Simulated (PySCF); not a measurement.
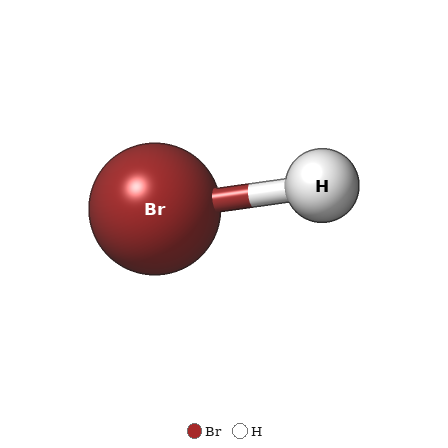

Figure made from data computed with PySCF.

Every bond is drawn as one stick, whatever its order.

Identify the structure.

Formula HBr. This geometry has C∞v symmetry.

The PBE0-D4/def2-TZVP relaxation behind this (2 atoms in its input) needed 2.7 s (wall time) on 4 threads of Arm Neoverse V1. The host was shared with other jobs, which can slow a run.
